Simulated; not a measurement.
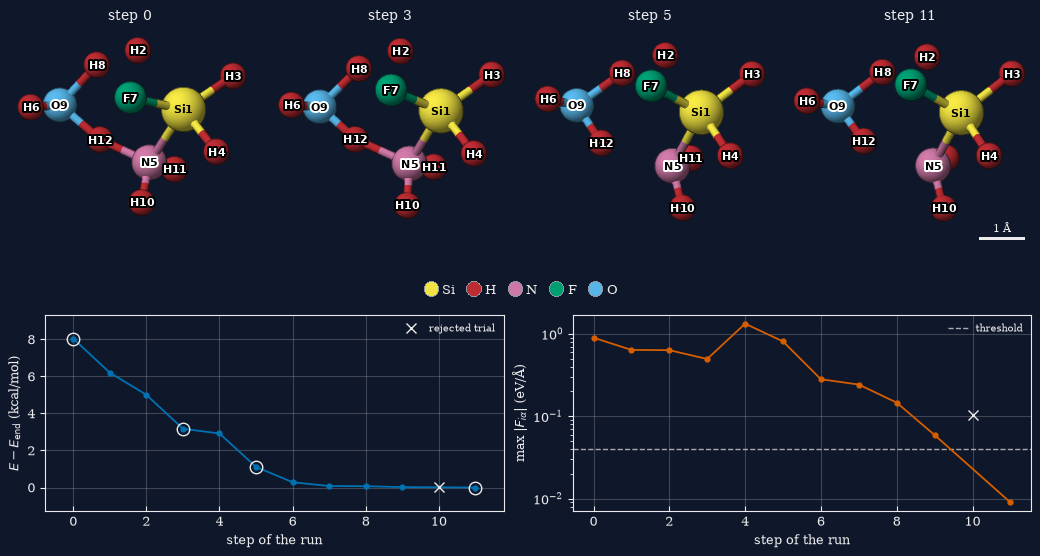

Frames of a constrained relaxation of SiNH8OF, marked on the history of the run. The picture is a ball-and-stick view, seen at a tilt.

The reaction that was planned forms Si1–F7, H6–O9, H2–H8 and breaks Si1–H2, H6–F7, H8–O9 (atoms numbered from 1 in input order).

All numbers below come from RKS PBE0-D4/def2-SVP. Set-up: held fixed: the distance between atoms 1 (Si) and 7 (F), the distance between atoms 6 (H) and 9 (O), the distance between atoms 2 (H) and 8 (H), the distance between atoms 1 (Si) and 2 (H), the distance between atoms 6 (H) and 7 (F), the distance between atoms 8 (H) and 9 (O), counting from 1; force threshold 0.04 eV/Å; at most 150 steps.

What happens along the run?

H10 moves most after the best rigid fit: 0.55 Å. By element the largest moves are H 0.55 Å, F 0.29 Å, O 0.12 Å, N 0.11 Å, Si 0.10 Å. Some distances before and after: N5–H12 1.289 → 1.683 Å, O9–H12 1.228 → 1.017 Å, Si1–H3 1.454 → 1.488 Å, Si1–N5 1.823 → 1.791 Å. Bonds break: N5–H12 (1.29 → 1.68 Å). Among the angles between lasting bonds that change: H3–Si1–F7 137.0° → 117.6°, N5–Si1–F7 102.0° → 113.7°, H3–Si1–N5 114.9° → 119.4°. Among other motions, groups turn about Si1–N5 by about 35°. After 10 accepted moves (11 points after the start) the energy has fallen by 8.05 kcal/mol. Largest force component left free by the constraints: 0.9 eV/Å at the start, 0.009 eV/Å at the end. The line search rejected the trial step at point 10 of the run, counted from 0. The run took 19 s on 4 threads of Arm Neoverse V1, on a shared host. From step 0 to 3: F7 moves most (0.17 Å), energy −4.87 kcal/mol. From step 3 to 5: H10 moves most (0.35 Å), energy −2.06 kcal/mol. From step 5 to 11: H11 moves most (0.10 Å), energy −1.11 kcal/mol.
